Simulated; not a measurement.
Single-point calculation of CdHg$_{2}$O$_{3}$

System: CdHg$_{2}$O$_{3}$ (6 atoms in the cell).
Method: DFT PBE, scalar-relativistic, plane waves, PAW, no spin polarisation.

The structure was made by a generator, so it may or may not be a known phase. Figures and captions count atoms from 1; the log counts them from 0 in places.

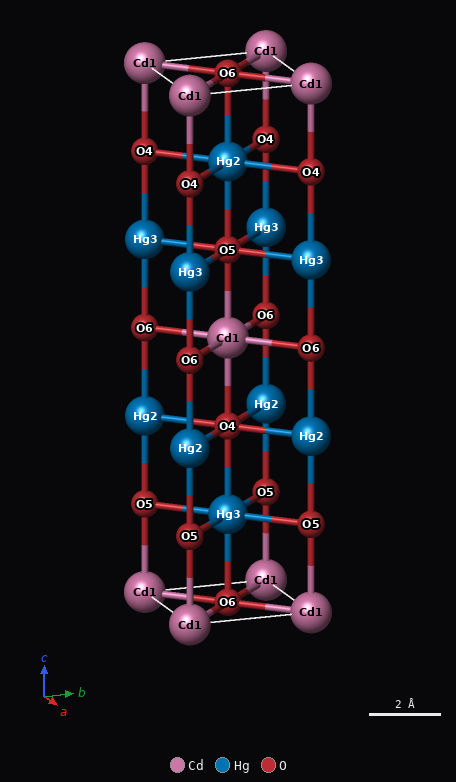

Figure 1. The structure as given in the input (ball-and-stick view of the cell 2 times as large as that of the calculation, set on its symmetry axes, seen at an oblique angle; atoms are numbered from 1 in the order of the input).

### Input file
```yaml
crystal:
  lattice:
    - [-1.83733729, 1.83733729, 7.79516193]
    - [1.83733729, -1.83733729, 7.79516193]
    - [1.83733729, 1.83733729, -7.79516193]
  atoms:
    - { symbol: Cd, position: [0.0, 0.0, 0.0] }
    - { symbol: Hg, position: [0.33333333, 0.33333333, 0.0] }
    - { symbol: Hg, position: [0.66666667, 0.66666667, 0.0] }
    - { symbol: O, position: [0.83333333, 0.83333333, 0.0] }
    - { symbol: O, position: [0.16666667, 0.16666667, 0.0] }
    - { symbol: O, position: [0.5, 0.5, 0.0] }
basis:
  ecutwfc: 420
kpoints:
  mp_grid: { grid: [6, 6, 6] }
hamiltonian:
  xc: pbe
scf:
  occupations: { method: gaussian, width: 0.1 }
  lower_state_search: "off"
output:
  forces: true
  stress: true
  eigenvalues: true
```

Run on 1 thread of Arm Neoverse V2, 256 GiB of memory available, shared host.

Command:
```bash
dft run input.yaml --threads 1 --pin off --max-ram 2560MiB --backend cpu --events-out ev --progress --plain --runs-dir out
```

### The program's output
```
basis.fft_grid_basis auto: the FFT boxes are laid along the combinations [[1, 0, 1], [0, 1, 1], [0, 0, 1]] of the cell's own vectors, 3.675, 3.675 and 8.217 Å long. The dense box has 25×25×60 points. Along the cell's own vectors, as sized, it would have 60×60×60, 5.76 times as many. Of the 16 symmetry operations that the crystal satisfies within crystal.symmetry.tolerance (time reversal apart; of a slab, those that keep its plane) the dense box along the cell's own vectors carries 16, and the one as laid loses 12 of those. basis.fft_grid_basis: typed keeps the cell's own vectors: state it where this run's energies or levels are differenced outside the engine with another run's, or held beside a run that keeps those vectors.
Engine: dft, aarch64-unknown-linux-gnu
Pseudopotentials: kind: paw
Pseudopotential: Cd, paw, valence charge 20, recommended cutoff 420 eV (normal), Cd.paw
Pseudopotential: Hg, paw, valence charge 20, recommended cutoff 420 eV (normal), Hg.paw
Pseudopotential: O, paw, valence charge 6, recommended cutoff 420 eV (normal), O.paw
Functional definition: PBE
  parameter kappa = 0.804
  parameter beta = 0.06672455060314922
  exchange = pbe_x(kappa = kappa, mu = beta*pi^2/3)
  correlation = pbe_c(beta = beta)
Crystal: 6 atoms, lattice volume = 105.260 Å³
Basis set: ecut = 420 eV, 2087 PW (Γ), FFT grids on a1+a3, a2+a3, a3, exchange–correlation on 50×50×120 points (8 copies of the dense FFT grid, shifted against one another)
Bands: 47, of which v1, the nominal top of the filled ones, is band 39 counted from 1 (38 counted from 0)
Symmetry: 16 space group operations
Space group: I4/mmm (ITA 139), of the structure as read, at distance tolerance 4.7e-5 Å
k-points: 30 of 216
Non-local potential: Cd, projectors of the file, l = 0: 3, l = 1: 2, l = 2: 2, l = 3: 1
Non-local potential: Hg, projectors of the file, l = 0: 3, l = 1: 2, l = 2: 2, l = 3: 1
Non-local potential: O, projectors of the file, l = 0: 2, l = 1: 2, l = 2: 1
PAW form: soft (Blöchl's): semilocal exchange-correlation on the pseudo side does not see the compensation charge
PAW one-centre angular grid: Cd, 590 points (default); XC on 64 Gauss nodes
PAW one-centre angular grid: Hg, 590 points (default); XC on 64 Gauss nodes
PAW one-centre angular grid: O, 110 points (default); XC on 64 Gauss nodes
Initial density: superposition of atomic densities (neutral atoms: chi_scale 0, normalization atom), corrected by the library's trained network
Initial wavefunctions: pseudopotential atomic-orbital guess
Functional: x = pbe(κ = 0.804, μ = 0.2195149727645171), c = pbe(β = 0.06672455060314922)
SCF iter   1: F=—  HF=-37577.744143 eV  |F-HF|=—  |Δ(HF+E_count)|=         —  Δρ=3.43e-3  dr2=2.53e-2  ethr=1.77e-3  ⟨swp⟩=5.5  Hψ=4750  notcnv=0  defer=12
preconditioner: auto → LDOS  [metal: Δε(μ)=0.017 eV  Ē_g=11.151 eV  σ=0.100 eV  W_gap=0.09  n_scr=34 (ndim 8)  ℏωp=26.6 eV  f_vac=0.025  D(μ)=1.76/eV (n_scr^D=4)  β→1.0]
SCF iter   2: F=—  HF=-37577.745747 eV  |F-HF|=—  |Δ(HF+E_count)|=   1.60e-3  Δρ=3.35e-3  dr2=2.01e-2  ethr=3.24e-5  ⟨swp⟩=2.2  Hψ=2083  notcnv=0  defer=20
SCF iter   3: F=—  HF=-37577.743485 eV  |F-HF|=—  |Δ(HF+E_count)|=   2.26e-3  Δρ=3.98e-4  dr2=1.60e-4  ethr=2.58e-5  ⟨swp⟩=1.7  Hψ=1377  notcnv=0  defer=20
SCF iter   4: F=—  HF=-37577.743510 eV  |F-HF|=—  |Δ(HF+E_count)|=   2.53e-5  Δρ=1.16e-4  dr2=1.67e-5  ethr=2.05e-7  ⟨swp⟩=2.0  Hψ=1965  notcnv=0  defer=20
SCF iter   5: F=—  HF=-37577.743516 eV  |F-HF|=—  |Δ(HF+E_count)|=   6.11e-6  Δρ=4.77e-5  dr2=2.51e-6  ethr=2.15e-8  ⟨swp⟩=2.0  Hψ=2092  notcnv=0  defer=20
SCF iter   6: F=-37577.743515 eV  HF=-37577.743515 eV  |F-HF|=6.26e-8  |Δ(HF+E_count)|=   5.04e-7  Δρ=1.09e-5  dr2=9.83e-8  ethr=1.28e-10  ⟨swp⟩=7.4  Hψ=6571  notcnv=0
SCF 1 converged in 6 iterations: F = -37577.743515 eV  dr2 = 9.83e-8
  greatest PAW one-centre occupation: 1.000 electrons in one spin orbital (limit 2), on the Hg atom at site 2 (counted from 0), in its partial waves of l = 0
SCF converged after 6 iterations
Free energy (F): -37577.743515 eV
Harris-Foulkes:  -37577.743515 eV  (|F-HF|=6.26e-8)
Internal energy: -37577.734384 eV  (E = F + TS)
E sigma→0 (E₀):  -37577.738950 eV
Entropy (-TS):   -0.009131 eV (-1.522 meV/atom)
Fermi energy:    8.892949 eV
--- Per-component energies (eV) ---
  E_band       = -1367.287041
  E_kinetic    = 2211.355233
  E_local      = -9533.900621  (includes V_loc(G=0)·N_el)
  E_nonlocal   = 330.377115
  E_hartree    = 4083.465356
  E_xc         = -828.102970
  E_vxc        = -1013.956696  (∫ρ·V_xc dr)
  E_paw        = -24445.423030  (= ΣΔE_a)
  E_vpaw       = -1528.086062  (= ΣTr[D̂ρ^β])
  E_aug_tail   = 0.008818  (compensation charges beyond the density's cutoff)
  E_ewald      = -9395.514285
  E_smearing   = -0.009131  (= −TS)
  E_closure    = 0.000000  (closes the sum)
  Σ components = -37577.743515   (vs F -37577.743515, Δ=0.00e0)
--- Forces (eV/Å), atoms counted from 1 ---
  atom   1  Cd    -0.00000000     0.00000000     0.00000000
  atom   2  Hg     0.00000000     0.00000000     0.00781720
  atom   3  Hg    -0.00000000    -0.00000000    -0.00781720
  atom   4  O     -0.00000000    -0.00000000     0.18087000
  atom   5  O      0.00000000     0.00000000    -0.18087000
  atom   6  O      0.00000000     0.00000000    -0.00000000
  max |Σ_I F_I| component: 5.55e-17 eV/Å
--- Stress (GPa, compression-positive) ---
      -13.846906      -0.000000      -0.000000
       -0.000000     -13.846906      -0.000000
       -0.000000      -0.000000     -13.534303
  P = ⅓ Tr σ = -13.7427 GPa (-137.427 kbar)
--- Band table (eV; the first three rows and the last of 30) ---
  k-point 0: bands = ["-104.0870", "-104.0870", "-92.0680", "-53.1510", "-53.1449", "-53.1449", "-52.5810", "-52.5810", "-52.5799", "-52.5799", "-52.5744", "-52.5719", "-7.4226", "-7.1862", "-7.0515", "1.8274", "2.0282", "2.0615", "2.0615", "2.1440", "3.5112", "3.6549", "3.6933", "3.9134", "3.9146", "3.9146", "4.0954", "4.1468", "4.1468", "4.2048", "5.9195", "5.9379", "6.8921", "7.3804", "7.3804", "7.5035", "7.5035", "7.8357", "7.8470", "7.8470", "10.5647", "11.1389", "15.9301", "16.1267", "19.4500", "19.6802", "19.6802"]
  k-point 1: bands = ["-104.0870", "-104.0870", "-92.0680", "-53.1509", "-53.1453", "-53.1453", "-52.5816", "-52.5813", "-52.5809", "-52.5805", "-52.5739", "-52.5721", "-7.3128", "-7.1300", "-7.0012", "1.9039", "1.9390", "1.9921", "2.0288", "2.0794", "3.5956", "3.5961", "3.5972", "3.6596", "3.7392", "3.7678", "3.8830", "4.1272", "4.1380", "4.1681", "5.7451", "5.8394", "6.3393", "7.2506", "7.3275", "7.7604", "7.7622", "8.0505", "8.2991", "9.6908", "11.3837", "11.9994", "15.3902", "15.5830", "17.2162", "17.4514", "19.0140"]
  k-point 2: bands = ["-104.0870", "-104.0870", "-92.0679", "-53.1508", "-53.1461", "-53.1461", "-52.5829", "-52.5827", "-52.5819", "-52.5816", "-52.5732", "-52.5725", "-7.1572", "-7.0867", "-6.9517", "1.9253", "1.9660", "1.9663", "2.1066", "2.1261", "3.4829", "3.6262", "3.6651", "3.7059", "3.7499", "3.9374", "4.0591", "4.1793", "4.1839", "4.1862", "5.9106", "6.0472", "6.3982", "6.7348", "6.8044", "7.4505", "7.4532", "8.1253", "8.4123", "10.6795", "11.7108", "12.6621", "15.1520", "15.2250", "16.0345", "16.1859", "16.1984"]
  k-point 29: bands = ["-104.0870", "-104.0870", "-92.0680", "-53.1510", "-53.1449", "-53.1449", "-52.5810", "-52.5810", "-52.5799", "-52.5799", "-52.5743", "-52.5719", "-7.3545", "-7.2651", "-7.0450", "1.8270", "2.0277", "2.0605", "2.0605", "2.1441", "3.5165", "3.6350", "3.6884", "3.8745", "3.8745", "4.0934", "4.1241", "4.2035", "4.2035", "4.2068", "5.8693", "5.9252", "6.2113", "7.1919", "7.1919", "7.6894", "7.6894", "7.8362", "7.8362", "9.5313", "9.6884", "10.3508", "15.6953", "19.2299", "19.3863", "19.4613", "19.4613"]
```

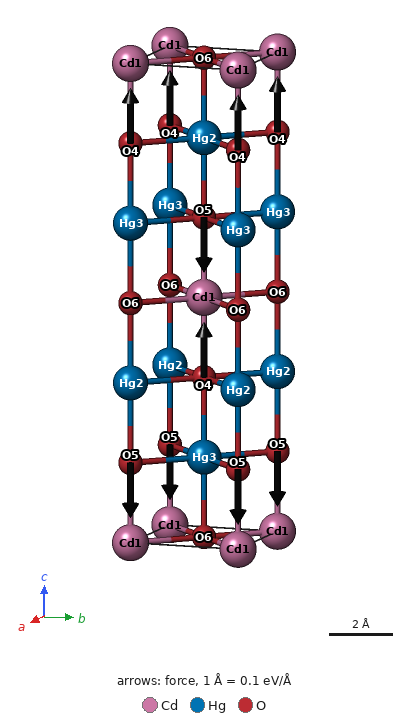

Figure 2. Forces on the atoms as black arrows (ball-and-stick view of the cell 2 times as large as that of the calculation, set on its symmetry axes, seen slightly off an axis; atoms are numbered from 1 in the order of the input); the smallest are left out. The largest act on O4, O5 (0.18 eV/Å). The geometry is not a stationary point of this energy.

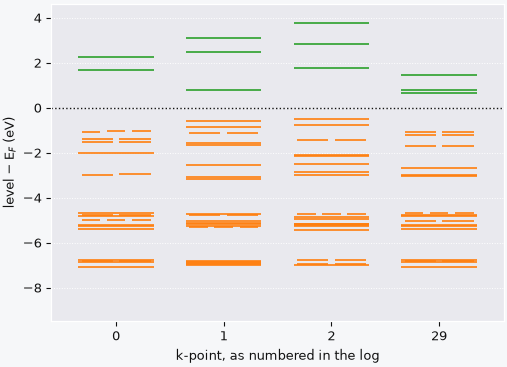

Figure 3. Kohn–Sham levels near the Fermi level (dotted) at the few k-points that the log prints; levels within 0.02 eV of each other stand side by side. The system is metallic on the full mesh.

### Summary

| quantity | value |
| --- | --- |
| outcome | converged |
| space group (tolerance 0.01 Å) | I4/mmm (139) |
| electrons treated | 78 |
| free energy | −37577.7435 eV |
| Fermi energy | 8.893 eV |
| gap on the k-point mesh | none (metallic) |
| pressure | −13.74 GPa |
| largest force (length of the vector) | 0.181 eV/Å |
| wall time | 6.9 s |
| peak memory | 0.41 GiB |

Spin–orbit coupling is left out, which matters for Hg. The cell is under a tension of 13.7 GPa at this level, so it is not at its equilibrium volume.
